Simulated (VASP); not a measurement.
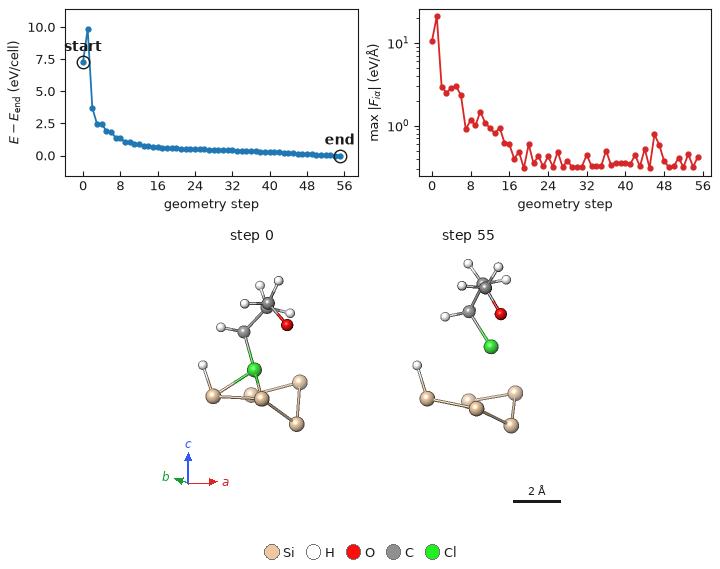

First and last geometry of a relaxation of a slab of composition Si48H23C3ClO, with the history of the run. The picture is a ball-and-stick view of the atoms within 5.0 Å of the atom that moves most (axes of the cell of the calculation, outlined in the plane, without the vacuum (origin shifted)), seen slightly off an axis.

The run lets the atoms move in a fixed cell. 24 atoms are held fixed.

The calculation used VASP 6.6.1, Kohn-Sham DFT of a periodic cell, PBE with D3(BJ), VASP PAW PBE potentials, recommended.

Input file:
```
ALGO = Fast
EDIFF = 1E-6
EDIFFG = -0.03
ENCUT = 400
GGA = PE
IBRION = 2
ISIF = 2
ISMEAR = 0
ISYM = 0
IVDW = 12
LASPH = True
LCHARG = False
LREAL = Auto
LWAVE = False
NCORE = 4
NELM = 80
NSW = 120
PREC = Accurate
SIGMA = 0.05
```

Run as
```bash
cat potpaw_PBE.64/Si/POTCAR potpaw_PBE.64/H/POTCAR potpaw_PBE.64/O/POTCAR potpaw_PBE.64/C/POTCAR potpaw_PBE.64/Cl/POTCAR > POTCAR
mpirun -np 8 vasp_gam > vasp.out
```

Did the run converge, and what did it change?

The run was cut off at its time limit before the relaxation converged, so the last structure is only a point on the way. The largest move is that of an H atom, 1.46 Å along the normal (+c). Largest moves by element: H 1.46 Å, Cl 1.35 Å, C 1.05 Å, O 0.49 Å, Si 0.48 Å. The cell stays as it was. Among the contacts that change: Cl–Si 2.121 → 3.568 Å, Cl–Si 1.744 → 3.045 Å, Si–Si 2.605 → 2.343 Å, Si–Si 2.412 → 2.278 Å. Near contacts open, among them: Cl–Si (1.74 → 3.05 Å), Cl–Si (2.12 → 3.57 Å). Among the angles between lasting bonds that change: H–C–O 105.3° → 111.1°, H–C–C 109.4° → 104.2°, H–C–O 110.8° → 114.8°. After 55 geometry steps the energy has fallen by 7.270 eV per cell of the calculation. Largest force component: 11 eV/Å at the start, 0.42 eV/Å at the end. At step 1 the optimiser overshot: the energy rose above the start, and later steps came back.

Run time: the PBE+D3(BJ) relaxation behind this (76 atoms in its input) was stopped at its time limit after 70 min of wall time on 8 MPI ranks of Intel Xeon Platinum 8559C (Emerald Rapids). The host was shared with other jobs.
